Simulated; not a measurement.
# Foreign atoms in C: formation energies and levels

Foreign atoms in C (Fd3̄m): Co on a C site (Co_C); Cu on a C site (Cu_C); Na on a C site (Na_C); Li on a C site (Li_C); a C vacancy with one hydrogen atom (V_C–H); Ag on a C site (Ag_C). All were run with PBEsol. Each line is the lowest formation energy of one defect, its slope the charge, its dots the transition levels. Chemical potentials are those of the pure elements.

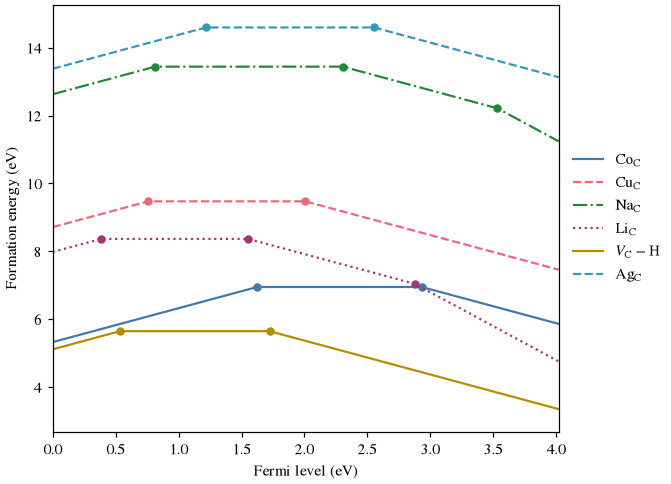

Co_C, Cu_C, Na_C, Li_C, V_C–H and Ag_C can act either way, depending on the Fermi level.

```
defect  charge states  transition levels above the valence edge (eV)
  Co_C       +1 to −1                  +1/0 at 1.62 and 0/−1 at 2.93
  Cu_C       +1 to −1                  +1/0 at 0.76 and 0/−1 at 2.01
  Na_C       +1 to −2   +1/0 at 0.81, 0/−1 at 2.30 and −1/−2 at 3.53
  Li_C       +1 to −2   +1/0 at 0.38, 0/−1 at 1.55 and −1/−2 at 2.88
 V_C–H       +1 to −1                  +1/0 at 0.53 and 0/−1 at 1.72
  Ag_C       +1 to −1                  +1/0 at 1.22 and 0/−1 at 2.55
```

Charged states carry finite-size corrections of up to 1.61 eV. PBEsol gives a gap of 4.02 eV, probably less than the measured one, and it can misplace deep levels by an eV or more. Compounds of the foreign elements can set lower chemical potentials, which raises each defect's energy by an amount of its own and leaves its levels alone; so compare slopes and levels rather than heights.

Unless a measurement is named, the values are calculated.

Measured cost of this study's runs, whether or not they are used above, on shared hosts:

| run | level | formula | atoms | charge | k-mesh | cutoff | hardware | runs | wall time |
| --- | --- | --- | --- | --- | --- | --- | --- | --- | --- |
| relaxation of atoms | PBEsol | various | 128 | -1 to +1 | 1×1×1 | 420 eV | 4 threads of Arm Neoverse V1 | 8 | 2.5 to 7.7 min each |
| relaxation of atoms | PBEsol, spin-polarised | various | 128 | -2 to +1 | 1×1×1 | 420 eV | 4 threads of Arm Neoverse V1 | 14 | 3.8 to 14 min each |
| relaxation of atoms and bands | PBEsol | C | 2 | 0 | 4×4×4 | 420 eV | 4 threads of Arm Neoverse V1 | 4 | 0.64 to 0.69 s each |
| SCF, from a saved state | PBEsol | various | 128 | -1 to +1 | 2×2×2 | 420 eV | 4 threads of Arm Neoverse V1 | 8 | 58 s to 2.6 min each |
| SCF, from a saved state | PBEsol, spin-polarised | various | 128 | 0 | 2×2×2 | 420 eV | 4 threads of Arm Neoverse V1 | 17 | 2.5 to 7.5 min each |
| SCF and fields at the nuclei, from a saved state | PBEsol, spin-polarised | various | 128 | -2 to +1 | 2×2×2 | 420 eV | 4 threads of Arm Neoverse V1 | 14 | 3.6 to 6.2 min each |
| SCF and bands | PBEsol | C | 2 | 0 | 8×8×8 | 420 eV | 4 threads of Arm Neoverse V1 | 4 | 0.64 to 0.68 s each |
| place-levels (post-processing) | PBEsol | various | 128 | 0 | – | – | 4 threads of Arm Neoverse V1 | 4 | 0.96 to 1.3 s each |
| relaxation of atoms | PBEsol, spin-polarised | NaC127; HC127 | 128 | -2 to +1 | 1×1×1 | 420 eV | 4 threads of Arm Neoverse V2 | 8 | 2.5 to 7.7 min each |
| relaxation of atoms | PBEsol | NaC127; HC127 | 128 | -1 to +1 | 1×1×1 | 420 eV | 4 threads of Arm Neoverse V2 | 4 | 80 s to 3.8 min each |
| relaxation of atoms and bands | PBEsol | C | 2 | 0 | 4×4×4 | 420 eV | 4 threads of Arm Neoverse V2 | 2 | 0.49 to 0.51 s each |
| SCF and fields at the nuclei, from a saved state | PBEsol, spin-polarised | NaC127; HC127 | 128 | -2 to +1 | 2×2×2 | 420 eV | 4 threads of Arm Neoverse V2 | 8 | 3 to 6 min each |
| SCF, from a saved state | PBEsol, spin-polarised | NaC127; HC127 | 128 | 0 | 2×2×2 | 420 eV | 4 threads of Arm Neoverse V2 | 9 | 3.4 to 15 min each |
| SCF, from a saved state | PBEsol | NaC127; HC127 | 128 | -1 to +1 | 2×2×2 | 420 eV | 4 threads of Arm Neoverse V2 | 4 | 95 s to 2.4 min each |
| SCF and bands | PBEsol | C | 2 | 0 | 8×8×8 | 420 eV | 4 threads of Arm Neoverse V2 | 2 | 0.42 to 0.57 s each |
| place-levels (post-processing) | PBEsol | NaC127; HC127 | 128 | 0 | – | – | 4 threads of Arm Neoverse V2 | 2 | 0.79 to 0.95 s each |

Each time is that of one step. Some steps read the files of earlier runs, which need not all be listed here.
